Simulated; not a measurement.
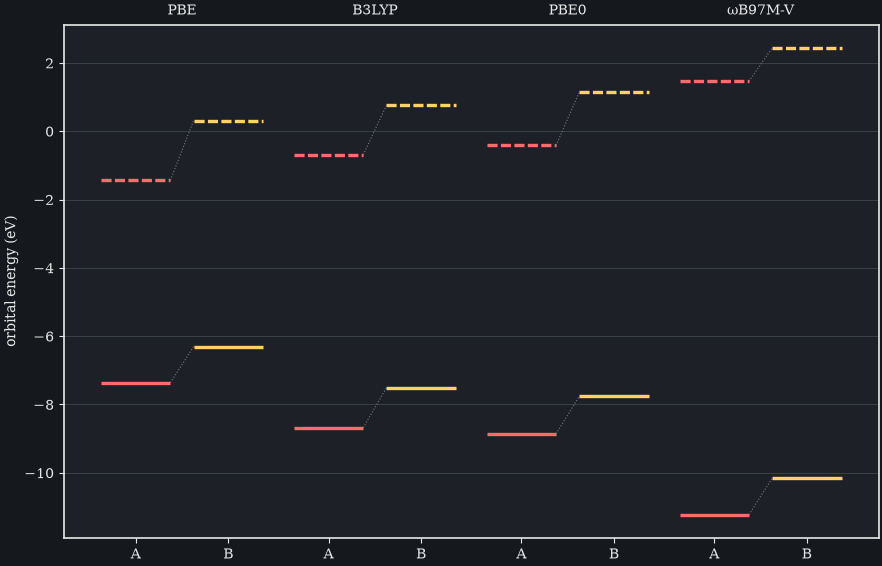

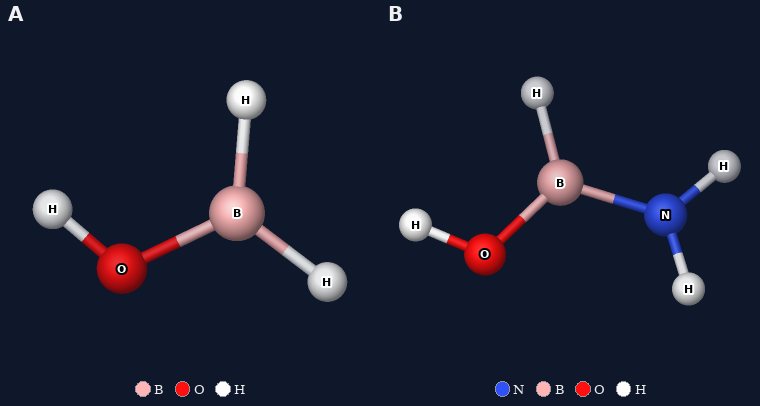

One change: A, BH₃O (SMILES BO), becomes B, BNH₄O (SMILES NBO). H on B is replaced by NH₂. HOMO (solid) and LUMO (dashed) computed in def2-TZVPP at PBE0-D4/def2-TZVP geometries, both minima by their frequencies, gas phase. Empty levels above zero depend strongly on the basis.

Question: What does the change do to HOMO and LUMO?

Answer: PBE: the HOMO rises by 1.05 eV, the LUMO rises by 1.75 eV, and the separation goes from 5.92 to 6.62 eV. B3LYP: the HOMO rises by 1.17 eV, the LUMO rises by 1.44 eV, and the separation goes from 7.99 to 8.27 eV. PBE0: the HOMO rises by 1.10 eV, the LUMO rises by 1.56 eV, and the separation goes from 8.44 to 8.91 eV. ωB97M-V: the HOMO rises by 1.06 eV, the LUMO rises by 0.97 eV, and the separation goes from 12.69 to 12.60 eV.

Question: Do the functionals agree on the effect?

Answer: They agree on the direction for both levels; the HOMO shift lies between 1.05 and 1.17 eV and the LUMO shift between 0.97 and 1.75 eV, while the separations themselves differ by up to 6.8 eV between functionals.
